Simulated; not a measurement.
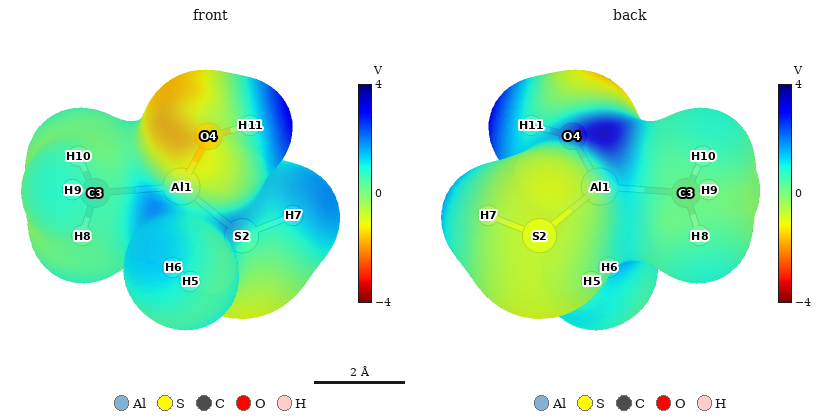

Figure 1: CH5AlOS···H2. The electrostatic potential painted on the density surface at 0.004 e/bohr³, seen from the front and from behind; red is negative and blue positive.

Method: RKS PBE/def2-SVP.

```yaml
atoms:
  - { symbol: Al, position_ang: [0.1055, 0.0772, 0.4688] }
  - { symbol: S, position_ang: [1.2695, 1.9705, 0.4653] }
  - { symbol: C, position_ang: [-1.7142, 0.0569, -0.2271] }
  - { symbol: O, position_ang: [0.7034, -1.3477, 1.2337] }
  - { symbol: H, position_ang: [1.1401, -0.0975, -1.7733] }
  - { symbol: H, position_ang: [0.8580, -0.8134, -1.8448] }
  - { symbol: H, position_ang: [2.3805, 1.4259, 1.0365] }
  - { symbol: H, position_ang: [-1.8882, 0.8503, -0.9832] }
  - { symbol: H, position_ang: [-1.9500, -0.9242, -0.6906] }
  - { symbol: H, position_ang: [-2.4443, 0.2132, 0.5961] }
  - { symbol: H, position_ang: [1.5398, -1.4112, 1.7189] }
```

Question: Where is the surface potential most negative and most positive?

Answer: The most negative region (about −1.7 V, or −39 kcal/mol for a unit charge) lies over O4, the most positive (about +3.1 V, or +71 kcal/mol for a unit charge) over Al1 and H11. O4 is a likely acceptor of a hydrogen bond.

The PBE/def2-SVP relaxation behind this (11 atoms in its input) took 18 s (wall time) on 2 threads of AMD EPYC 9R14 (Zen 4), with a peak memory of 0.17 GiB. Command: `dft run input.yaml --threads 2 --pin off --max-ram 3072MiB --backend cpu --events-out ev --progress --plain --runs-dir out`. The host was shared, so the time is rough. The program was a development build.
